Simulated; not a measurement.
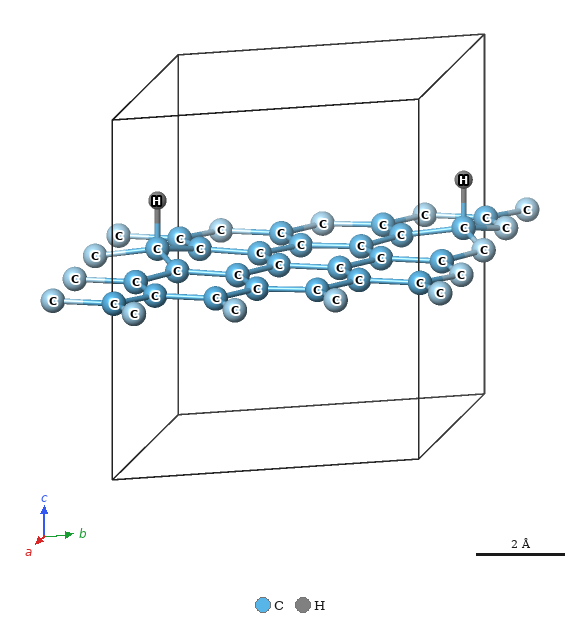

Figure 1. The starting structure (ball-and-stick view of the cell of the calculation, with the vacuum cut short, seen slightly off an axis; neighbours outside the cell are drawn fainter). An atom can appear more than once, as a periodic image.

## C₁₈H: nudged elastic band (part 1 of 3)

The run: nudged elastic band of C₁₈H (slab, 19 atoms in the cell). Method and program: DFT PBE-D3(BJ), scalar-relativistic, plane waves, PAW, spin-polarised.

It belongs to a series of runs on one base structure; here: band between the two ends.

Input file:
```yaml
crystal:
  lattice:
    - [7.398, 0.0, 0.0]
    - [-3.699, 6.406856, 0.0]
    - [0.0, 0.0, 13.0]
  atoms:
    - { symbol: C, position: [0.00119645, 0.00500534, 0.07405894] }
    - { symbol: C, position: [0.22078691, 0.11784535, 0.07709942] }
    - { symbol: C, position: [0.00129777, 0.33732529, 0.07110088] }
    - { symbol: C, position: [0.22279622, 0.4480739, 0.07151915] }
    - { symbol: C, position: [0.00119603, 0.66954263, 0.07406832] }
    - { symbol: C, position: [0.22078354, 0.7762946, 0.07710883] }
    - { symbol: C, position: [0.33463031, 0.00399401, 0.09506508] }
    - { symbol: C, position: [0.56232999, 0.1178381, 0.07710572] }
    - { symbol: C, position: [0.3336156, 0.33742371, 0.07406276] }
    - { symbol: C, position: [0.55665497, 0.44803978, 0.0747436] }
    - { symbol: C, position: [0.33361566, 0.66954326, 0.07406694] }
    - { symbol: C, position: [0.55665537, 0.78196711, 0.07474408] }
    - { symbol: C, position: [0.66907928, 0.00500636, 0.07406309] }
    - { symbol: C, position: [0.89054823, 0.11582638, 0.07151458] }
    - { symbol: C, position: [0.6690792, 0.33742503, 0.07406848] }
    - { symbol: C, position: [0.890548, 0.44807392, 0.07152243] }
    - { symbol: C, position: [0.66796345, 0.67065804, 0.07439149] }
    - { symbol: C, position: [0.89058101, 0.781966, 0.0747428] }
    - { symbol: H, position: [0.334635, 0.00400949, 0.18187692] }
magnetization:
  spin_polarized: true
basis:
  ecutwfc: 420.0
kpoints:
  mp_grid: { grid: [2, 2, 1] }
hamiltonian:
  xc: pbe
  dispersion: d3bj
scf:
  occupations: { method: gaussian, width: 0.02 }
  lower_state_search: "off"
neb:
  images: 3
  f_tol: 0.05
  initial_path: idpp
  max_iterations: 70
  spring: 2.0
  final_atoms:
    - { symbol: C, position: [0.00119603, 0.00287596, 0.07406832] }
    - { symbol: C, position: [0.22078354, 0.10962793, 0.07710883] }
    - { symbol: C, position: [0.00119645, 0.33833867, 0.07405894] }
    - { symbol: C, position: [0.22078691, 0.45117868, 0.07709942] }
    - { symbol: C, position: [0.00129777, 0.67065862, 0.07110088] }
    - { symbol: C, position: [0.22279622, 0.78140723, 0.07151915] }
    - { symbol: C, position: [0.33361566, 0.00287659, 0.07406694] }
    - { symbol: C, position: [0.55665537, 0.11530044, 0.07474408] }
    - { symbol: C, position: [0.33463031, 0.33732734, 0.09506508] }
    - { symbol: C, position: [0.56232999, 0.45117143, 0.07710572] }
    - { symbol: C, position: [0.3336156, 0.67075704, 0.07406276] }
    - { symbol: C, position: [0.55665497, 0.78137311, 0.0747436] }
    - { symbol: C, position: [0.66796345, 0.00399137, 0.07439149] }
    - { symbol: C, position: [0.89058101, 0.11529933, 0.0747428] }
    - { symbol: C, position: [0.66907928, 0.33833969, 0.07406309] }
    - { symbol: C, position: [0.89054823, 0.44915971, 0.07151458] }
    - { symbol: C, position: [0.6690792, 0.67075836, 0.07406848] }
    - { symbol: C, position: [0.890548, 0.78140725, 0.07152243] }
    - { symbol: H, position: [0.334635, 0.33734282, 0.18187692] }
  order_check: true
```

Run on 2 threads of AMD EPYC (Zen 3), 24 GiB of memory available, shared host.

Command:
```bash
dft run input.yaml --threads 2 --pin off --max-ram 5120MiB --backend cpu --events-out ev --progress --plain --runs-dir out
```

Log:
```
Warning: neb: disabling space-group detection — the band's intermediate images generally break the endpoint symmetry, so no spatial operation reduces the k-mesh or symmetrises the density, except that a semilocal band can use its path's symmetry ahead of convergence; time reversal is kept, so that k and −k are solved as one point where they differ and the mesh holds both, and exact exchange and, on two spinor components, a DFT+U term hold to it where the run has them: on two components no moment then forms, and a state that bears one, which a typed moment (crystal.atoms[].spin; refused beside efield: under a hybrid functional) reaches, can lie lower, under hf by electronvolts; crystal.symmetry.detect: false (a key that needs symmetry detection or time reversal refuses this as the deck is read) with time_reversal: false beside it drops time reversal too
Engine: dft, x86_64-unknown-linux-gnu
Pseudopotentials: kind: paw
Pseudopotential: C, paw, valence charge 4, recommended cutoff 420 eV (normal), C.paw
Pseudopotential: H, paw, valence charge 1, recommended cutoff 420 eV (normal), H.paw
Functional definition: PBE
  parameter kappa = 0.804
  parameter beta = 0.06672455060314922
  exchange = pbe_x(kappa = kappa, mu = beta*pi^2/3)
  correlation = pbe_c(beta = beta)
parallel-image band execution: 2 concurrent image workers
NEB image 0
Crystal: 19 atoms, lattice volume = 616.173 Å³
Basis set: ecut = 420 eV, 12055 PW (Γ), exchange–correlation on 100×100×180 points (8 copies of the dense FFT grid, shifted against one another)
Bands: 56, of which v1, the nominal top of the filled ones, is band 37 counted from 1 (36 counted from 0)
Symmetry: 1 space group operations
k-points: 4
Non-local potential: C, projectors of the file, l = 0: 2, l = 1: 2, l = 2: 1
Non-local potential: H, projectors of the file, l = 0: 2, l = 1: 1
PAW form: soft (Blöchl's): semilocal exchange-correlation on the pseudo side does not see the compensation charge
PAW one-centre angular grid: C, 110 points (default); XC on 64 Gauss nodes
PAW one-centre angular grid: H, 110 points (default); XC on 64 Gauss nodes
Initial density: superposition of atomic densities (neutral atoms: chi_scale 0, normalization atom)
Initial wavefunctions: pseudopotential atomic-orbital guess
Functional: x = pbe(κ = 0.804, μ = 0.2195149727645171), c = pbe(β = 0.06672455060314922)
SCF iter   1: F=—  HF=-4543.406965 eV  |F-HF|=—  |Δ(HF+E_count)|=         —  Δρ=3.35e-2 (↑3.35e-2 ↓3.35e-2)  dr2=2.66e1  dr2_m=0.00e0  M=0.000 μB ∫|m|=0.000 μB  β_m=0.30  ethr=3.10e-3  ⟨swp⟩=9.2  Hψ=1303  notcnv=0  defer=18
preconditioner: auto → Resta (q_TF=auto, 1.912 Å⁻¹)  ε∞=1.6  [insulator: Δε(μ)=0.437 eV  Ē_g=16.230 eV  σ=0.020 eV  W_gap=1.00  n_scr=66 (ndim 8)  ℏωp=12.8 eV  f_vac=0.659  D(μ)=0.00/eV (n_scr^D=0)  ε∞_Penn≈1.6  vacuum switching on, ρ_ref=1.9e-2 e/Å³]
spin=Collinear: Resta preconditioning applied to the charge; magnetization (m = ρ↑ − ρ↓) channel mixes plain (no charge-response kernel on spin).
SCF iter   2: F=—  HF=-4536.656109 eV  |F-HF|=—  |Δ(HF+E_count)|=    6.75e0  Δρ=2.14e-2 (↑2.14e-2 ↓2.14e-2)  dr2=1.04e1  dr2_m=0.00e0  M=0.000 μB ∫|m|=0.000 μB  β_m=0.55  ethr=3.10e-3  ⟨swp⟩=3.0  Hψ=437  notcnv=0  defer=56
SCF iter   3: F=—  HF=-4532.682922 eV  |F-HF|=—  |Δ(HF+E_count)|=    3.97e0  Δρ=2.87e-3 (↑2.87e-3 ↓2.87e-3)  dr2=1.79e-1  dr2_m=0.00e0  M=0.000 μB ∫|m|=0.000 μB  β_m=0.53  ethr=3.10e-3  ⟨swp⟩=5.0  Hψ=464  notcnv=0  defer=54
SCF iter   4: F=—  HF=-4532.656233 eV  |F-HF|=—  |Δ(HF+E_count)|=   2.67e-2  Δρ=1.39e-3 (↑1.39e-3 ↓1.39e-3)  dr2=2.44e-2  dr2_m=0.00e0  M=0.000 μB ∫|m|=0.000 μB  β_m=0.60  ethr=2.45e-4  ⟨swp⟩=2.2  Hψ=351  notcnv=0  defer=54
SCF iter   5: F=—  HF=-4532.658556 eV  |F-HF|=—  |Δ(HF+E_count)|=   2.32e-3  Δρ=4.68e-4 (↑4.68e-4 ↓4.68e-4)  dr2=2.56e-3  dr2_m=0.00e0  M=0.000 μB ∫|m|=0.000 μB  β_m=0.61  ethr=3.34e-5  ⟨swp⟩=2.0  Hψ=309  notcnv=0  defer=54
SCF iter   6: F=—  HF=-4532.659322 eV  |F-HF|=—  |Δ(HF+E_count)|=   7.66e-4  Δρ=1.02e-4 (↑1.02e-4 ↓1.02e-4)  dr2=2.10e-4  dr2_m=0.00e0  M=0.000 μB ∫|m|=0.000 μB  β_m=0.62  ethr=3.51e-6  ⟨swp⟩=2.0  Hψ=300  notcnv=0  defer=54
SCF iter   7: F=—  HF=-4532.659388 eV  |F-HF|=—  |Δ(HF+E_count)|=   6.55e-5  Δρ=2.73e-5 (↑2.73e-5 ↓2.73e-5)  dr2=2.62e-5  dr2_m=0.00e0  M=0.000 μB ∫|m|=0.000 μB  β_m=0.62  ethr=2.88e-7  ⟨swp⟩=2.0  Hψ=277  notcnv=0  defer=54
SCF iter   8: F=—  HF=-4532.659297 eV  |F-HF|=—  |Δ(HF+E_count)|=   9.06e-5  Δρ=1.25e-5 (↑1.25e-5 ↓1.25e-5)  dr2=4.49e-6  dr2_m=0.00e0  M=0.000 μB ∫|m|=0.000 μB  β_m=0.60  ethr=3.58e-8  ⟨swp⟩=2.0  Hψ=300  notcnv=0  defer=54
SCF iter   9: F=—  HF=-4532.659297 eV  |F-HF|=—  |Δ(HF+E_count)|=   2.18e-7  Δρ=3.55e-6 (↑3.55e-6 ↓3.55e-6)  dr2=2.23e-7  dr2_m=0.00e0  M=0.000 μB ∫|m|=0.000 μB  β_m=0.62  ethr=6.15e-9  ⟨swp⟩=2.0  Hψ=267  notcnv=0  defer=54
SCF iter  10: F=-4532.659297 eV  HF=-4532.659297 eV  |F-HF|=1.53e-10  |Δ(HF+E_count)|=   9.07e-8  Δρ=8.86e-7 (↑8.86e-7 ↓8.86e-7)  dr2=1.50e-8  dr2_m=0.00e0  M=0.000 μB ∫|m|=0.000 μB  ethr=1.37e-10  ⟨swp⟩=4.0  Hψ=669  notcnv=0
SCF 1 converged in 10 iterations: F = -4532.659297 eV  dr2 = 1.50e-8
  greatest PAW one-centre occupation: 0.674 electrons in one spin orbital (limit 2), on the C atom at site 2 (counted from 0), in its partial waves of l = 0
NSCF: frozen V_eff on 4 k-points
NEB image 4
SCF iter   1: F=—  HF=-4543.409584 eV  |F-HF|=—  |Δ(HF+E_count)|=         —  Δρ=3.35e-2 (↑3.35e-2 ↓3.35e-2)  dr2=2.66e1  dr2_m=0.00e0  M=0.000 μB ∫|m|=0.000 μB  β_m=0.30  ethr=3.10e-3  ⟨swp⟩=10.2  Hψ=1394  notcnv=0  defer=22
preconditioner: auto → Resta (q_TF=auto, 1.912 Å⁻¹)  ε∞=1.6  [insulator: Δε(μ)=0.437 eV  Ē_g=16.214 eV  σ=0.020 eV  W_gap=1.00  n_scr=66 (ndim 8)  ℏωp=12.8 eV  f_vac=0.659  D(μ)=0.00/eV (n_scr^D=0)  ε∞_Penn≈1.6  vacuum switching on, ρ_ref=1.9e-2 e/Å³]
spin=Collinear: Resta preconditioning applied to the charge; magnetization (m = ρ↑ − ρ↓) channel mixes plain (no charge-response kernel on spin).
SCF iter   2: F=—  HF=-4536.656479 eV  |F-HF|=—  |Δ(HF+E_count)|=    6.75e0  Δρ=2.14e-2 (↑2.14e-2 ↓2.14e-2)  dr2=1.04e1  dr2_m=0.00e0  M=0.000 μB ∫|m|=0.000 μB  β_m=0.55  ethr=3.10e-3  ⟨swp⟩=3.0  Hψ=438  notcnv=0  defer=56
SCF iter   3: F=—  HF=-4532.682197 eV  |F-HF|=—  |Δ(HF+E_count)|=    3.97e0  Δρ=2.85e-3 (↑2.85e-3 ↓2.85e-3)  dr2=1.77e-1  dr2_m=0.00e0  M=0.000 μB ∫|m|=0.000 μB  β_m=0.53  ethr=3.10e-3  ⟨swp⟩=4.2  Hψ=457  notcnv=0  defer=55
SCF iter   4: F=—  HF=-4532.656258 eV  |F-HF|=—  |Δ(HF+E_count)|=   2.59e-2  Δρ=1.39e-3 (↑1.39e-3 ↓1.39e-3)  dr2=2.46e-2  dr2_m=0.00e0  M=0.000 μB ∫|m|=0.000 μB  β_m=0.60  ethr=2.42e-4  ⟨swp⟩=2.5  Hψ=370  notcnv=0  defer=55
SCF iter   5: F=—  HF=-4532.658509 eV  |F-HF|=—  |Δ(HF+E_count)|=   2.25e-3  Δρ=4.75e-4 (↑4.75e-4 ↓4.75e-4)  dr2=2.55e-3  dr2_m=0.00e0  M=0.000 μB ∫|m|=0.000 μB  β_m=0.61  ethr=3.37e-5  ⟨swp⟩=2.5  Hψ=297  notcnv=0  defer=55
SCF iter   6: F=—  HF=-4532.659314 eV  |F-HF|=—  |Δ(HF+E_count)|=   8.05e-4  Δρ=1.05e-4 (↑1.05e-4 ↓1.05e-4)  dr2=2.23e-4  dr2_m=0.00e0  M=0.000 μB ∫|m|=0.000 μB  β_m=0.61  ethr=3.49e-6  ⟨swp⟩=2.0  Hψ=299  notcnv=0  defer=55
SCF iter   7: F=—  HF=-4532.659378 eV  |F-HF|=—  |Δ(HF+E_count)|=   6.43e-5  Δρ=2.78e-5 (↑2.78e-5 ↓2.78e-5)  dr2=2.75e-5  dr2_m=0.00e0  M=0.000 μB ∫|m|=0.000 μB  β_m=0.62  ethr=3.06e-7  ⟨swp⟩=2.0  Hψ=276  notcnv=0  defer=55
SCF iter   8: F=—  HF=-4532.659297 eV  |F-HF|=—  |Δ(HF+E_count)|=   8.14e-5  Δρ=1.24e-5 (↑1.24e-5 ↓1.24e-5)  dr2=4.23e-6  dr2_m=0.00e0  M=0.000 μB ∫|m|=0.000 μB  β_m=0.60  ethr=3.76e-8  ⟨swp⟩=2.0  Hψ=304  notcnv=0  defer=55
SCF iter   9: F=—  HF=-4532.659297 eV  |F-HF|=—  |Δ(HF+E_count)|=   2.89e-7  Δρ=3.44e-6 (↑3.44e-6 ↓3.44e-6)  dr2=1.99e-7  dr2_m=0.00e0  M=0.000 μB ∫|m|=0.000 μB  β_m=0.63  ethr=5.80e-9  ⟨swp⟩=2.0  Hψ=272  notcnv=0  defer=55
SCF iter  10: F=-4532.659297 eV  HF=-4532.659297 eV  |F-HF|=1.83e-9  |Δ(HF+E_count)|=   8.80e-8  Δρ=8.51e-7 (↑8.51e-7 ↓8.51e-7)  dr2=1.46e-8  dr2_m=0.00e0  M=0.000 μB ∫|m|=0.000 μB  ethr=1.37e-10  ⟨swp⟩=4.0  Hψ=675  notcnv=0
SCF 2 converged in 10 iterations: F = -4532.659297 eV  dr2 = 1.46e-8
  greatest PAW one-centre occupation: 0.674 electrons in one spin orbital (limit 2), on the C atom at site 4 (counted from 0), in its partial waves of l = 0
NSCF: frozen V_eff on 4 k-points
NEB end point (image 0): max|allowed force component| = 8.026e-3 eV/Å (the criterion of neb.relax_end_points is 1.000e-2)
NEB end point (image 4): max|allowed force component| = 8.047e-3 eV/Å (the criterion of neb.relax_end_points is 1.000e-2)
NEB image 1
[...]
preconditioner: auto → Resta (q_TF=auto, 1.912 Å⁻¹)  ε∞=1.6  [insulator: Δε(μ)=0.957 eV  Ē_g=16.097 eV  σ=0.020 eV  W_gap=1.00  n_scr=66 (ndim 8)  ℏωp=12.8 eV  f_vac=0.656  D(μ)=0.00/eV (n_scr^D=0)  ε∞_Penn≈1.6  vacuum switching on, ρ_ref=1.9e-2 e/Å³]
spin=Collinear: Resta preconditioning applied to the charge; magnetization (m = ρ↑ − ρ↓) channel mixes plain (no charge-response kernel on spin).
  greatest PAW one-centre occupation: 0.676 electrons in one spin orbital (limit 2), on the C atom at site 1 (counted from 0), in its partial waves of l = 0
NEB image 2
preconditioner: auto → Resta (q_TF=auto, 1.912 Å⁻¹)  ε∞=1.6  [insulator: Δε(μ)=1.431 eV  Ē_g=16.001 eV  σ=0.020 eV  W_gap=1.00  n_scr=66 (ndim 8)  ℏωp=12.8 eV  f_vac=0.654  D(μ)=0.00/eV (n_scr^D=0)  ε∞_Penn≈1.6  vacuum switching on, ρ_ref=1.9e-2 e/Å³]
spin=Collinear: Resta preconditioning applied to the charge; magnetization (m = ρ↑ − ρ↓) channel mixes plain (no charge-response kernel on spin).
NEB image 3
preconditioner: auto → Resta (q_TF=auto, 1.912 Å⁻¹)  ε∞=1.6  [insulator: Δε(μ)=0.957 eV  Ē_g=16.100 eV  σ=0.020 eV  W_gap=1.00  n_scr=66 (ndim 8)  ℏωp=12.8 eV  f_vac=0.656  D(μ)=0.00/eV (n_scr^D=0)  ε∞_Penn≈1.6  vacuum switching on, ρ_ref=1.9e-2 e/Å³]
spin=Collinear: Resta preconditioning applied to the charge; magnetization (m = ρ↑ − ρ↓) channel mixes plain (no charge-response kernel on spin).
NEB iter   1: max|band force component| = 2.802e0 eV/Å  barrier→ = 2.0892 eV  barrier← = 2.0892 eV  Δτ_max = 0.1675 Å  (72 SCF iters)
  M     (μB):  +0.0000  +0.0000  +0.0000  +0.0000  +0.0000
  M_abs (μB):   0.0000   0.0000   0.0000   0.0000   0.0000
NEB image 1
Initial density: handed on by an earlier stage of this run
Initial wavefunctions: those handed on with the density
preconditioner: auto → Resta (q_TF=auto, 1.912 Å⁻¹)  ε∞=1.8  [insulator: Δε(μ)=0.211 eV  Ē_g=14.094 eV  σ=0.020 eV  W_gap=1.00  n_scr=66 (ndim 8)  ℏωp=12.8 eV  f_vac=0.691  D(μ)=0.00/eV (n_scr^D=0)  ε∞_Penn≈1.8  vacuum switching on, ρ_ref=1.4e-2 e/Å³]
spin=Collinear: Resta preconditioning applied to the charge; magnetization (m = ρ↑ − ρ↓) channel mixes plain (no charge-response kernel on spin).
  greatest PAW one-centre occupation: 0.675 electrons in one spin orbital (limit 2), on the C atom at site 1 (counted from 0), in its partial waves of l = 0
NEB image 2
preconditioner: auto → Resta (q_TF=auto, 1.912 Å⁻¹)  ε∞=1.8  [insulator: Δε(μ)=0.037 eV  Ē_g=14.095 eV  σ=0.020 eV  W_gap=0.80  n_scr=66 (ndim 8)  ℏωp=12.8 eV  f_vac=0.686  D(μ)=17.52/eV (n_scr^D=134)  ε∞_Penn≈1.8  vacuum switching on, ρ_ref=1.4e-2 e/Å³]
spin=Collinear: Resta preconditioning applied to the charge; magnetization (m = ρ↑ − ρ↓) channel mixes plain (no charge-response kernel on spin).
  greatest PAW one-centre occupation: 0.674 electrons in one spin orbital (limit 2), on the C atom at site 1 (counted from 0), in its partial waves of l = 0
NEB image 3
spin=Collinear: Resta preconditioning applied to the charge; magnetization (m = ρ↑ − ρ↓) channel mixes plain (no charge-response kernel on spin).
NEB iter   2: max|band force component| = 1.023e0 eV/Å  barrier→ = 1.6168 eV  barrier← = 1.6168 eV  Δτ_max = 0.2000 Å  (40 SCF iters)
[... from here on the SCF iterations and repeated set-up lines of each step are left out, up to the last step ...]
NEB image 1
NEB image 2
NEB image 3
NEB iter   3: max|band force component| = 1.742e0 eV/Å  barrier→ = 1.0982 eV  barrier← = 1.0982 eV  Δτ_max = 0.1053 Å  (30 SCF iters)
NEB image 1
NEB image 2
NEB image 3
NEB iter   4: max|band force component| = 2.118e0 eV/Å  barrier→ = 0.6014 eV  barrier← = 0.6014 eV  Δτ_max = 0.1021 Å  (26 SCF iters)
NEB image 1
NEB image 2
NEB image 3
NEB iter   5: max|band force component| = 1.069e0 eV/Å  barrier→ = 0.5531 eV  barrier← = 0.5531 eV  Δτ_max = 0.1013 Å  (27 SCF iters)
NEB image 1
NEB image 2
NEB image 3
NEB iter   6: max|band force component| = 1.536e0 eV/Å  barrier→ = 0.5296 eV  barrier← = 0.5296 eV  Δτ_max = 0.0500 Å  (25 SCF iters)
NEB image 1
NEB image 2
NEB image 3
NEB iter   7: max|band force component| = 4.080e-1 eV/Å  barrier→ = 0.5148 eV  barrier← = 0.5148 eV  CI = image 1  Δτ_max = 0.1013 Å  (25 SCF iters)
NEB image 1
NEB image 2
NEB image 3
NEB iter   8: max|band force component| = 2.674e-1 eV/Å  barrier→ = 0.5129 eV  barrier← = 0.5129 eV  CI = image 1  Δτ_max = 0.0759 Å  (22 SCF iters)
NEB image 1
NEB image 2
NEB image 3
NEB iter   9: max|band force component| = 1.965e-1 eV/Å  barrier→ = 0.5121 eV  barrier← = 0.5121 eV  CI = image 1  Δτ_max = 0.0430 Å  (19 SCF iters)
NEB image 1
NEB image 2
NEB image 3
NEB iter  10: max|band force component| = 9.171e-2 eV/Å  barrier→ = 0.5123 eV  barrier← = 0.5123 eV  CI = image 3  Δτ_max = 0.0134 Å  (19 SCF iters)
  M     (μB):  +0.0000  +0.0000  +0.0000  +0.0000  +0.0000
  M_abs (μB):   0.0000   0.0000   0.0000   0.0000   0.0000
```

The PBE-D3(BJ) path search behind this (19 atoms in its input) took 4.4 min (wall time) on 2 threads of AMD EPYC 7B13 (Zen 3). The machine was shared, and the program was a development build.
